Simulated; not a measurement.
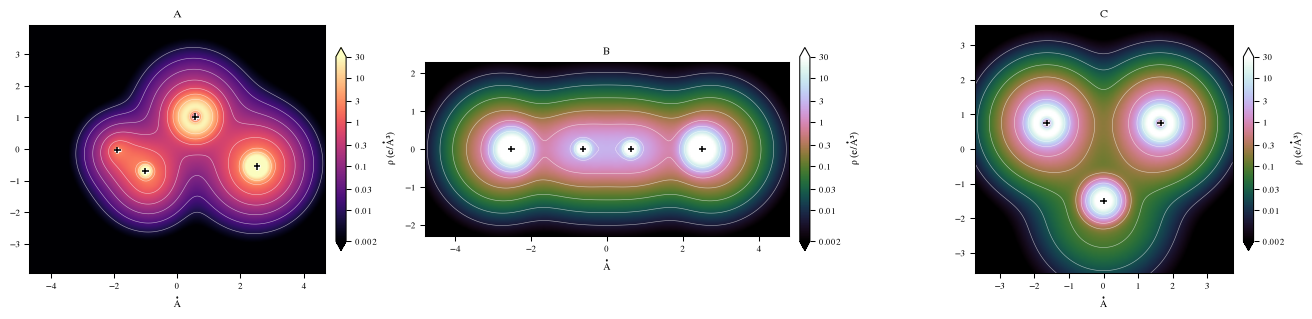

The electron density of 3 systems, each on a plane through atoms (crosses mark nuclei in the plane).

Method: UKS PBE0-D4/def2-TZVP.

System 1: I2Mg (triplet), the molecular plane. Geometry: r2SCAN-D4/def2-TZVP; core potentials replace the inner electrons of I.

```xyz
3

Mg   -0.5206   -1.1604    0.7925
I     0.8558    1.2548    0.9828
I    -0.3352   -0.0944   -1.7752
```

System 2: C2Ge2 (charge +1, doublet), a plane that holds the molecular axis. Geometry: r2SCAN-D4/def2-SVP; not at a stationary point (largest force 1.1 eV/Å).

```yaml
atoms:
  - { symbol: Ge, position_ang: [1.5605, 1.4213, 1.3699] }
  - { symbol: Ge, position_ang: [-1.5560, -1.4181, -1.3782] }
  - { symbol: C, position_ang: [-0.3914, -0.3579, -0.3408] }
  - { symbol: C, position_ang: [0.3869, 0.3548, 0.3492] }
```

System 3: CH5BrSn (SnH2MeBr) (charge +1, doublet), the plane of atoms C4, Sn1 and Br8. Geometry: PBE-D4/def2-SVP; core potentials replace the inner electrons of Sn.

```xyz
8

Sn    0.6900   -0.7495    0.4977
H     0.4067   -0.6899    2.1854
H     2.1994   -0.6933   -0.3092
C    -0.5569    1.0210   -0.4019
H     0.0495    1.8293    0.0547
H    -1.5721    0.8900    0.0115
H    -0.4575    0.9035   -1.4951
Br   -0.7592   -2.5111   -0.5432
```

Question: Match each panel to its system.

Answer: Panel A is system 3, CH5BrSn: the plane holds Sn, C, H and Br. C–Sn (2.34 Å): the density is about 0.43 e/Å³ at the midpoint. Panel B is system 2, C2Ge2: the plane holds Ge and C. C–C (1.26 Å): ρ is about 2.7 e/Å³ halfway. Panel C is system 1, I2Mg: the plane holds Mg and I. Mg–I (2.79 Å): ρ at the midpoint is about 0.31 e/Å³.

Time and hardware: 3 timed runs behind this (PBE0-D4/def2-TZVP single point; inputs of 3 to 8 atoms) took 2.4 to 59 s of wall time each, on 4 threads of Arm Neoverse V1. Launch command: `dft run in.yaml --threads 4 --pin off --events-out ev --progress --plain --max-ram 3916MiB`. The hosts were shared with other jobs. The program was a development build.
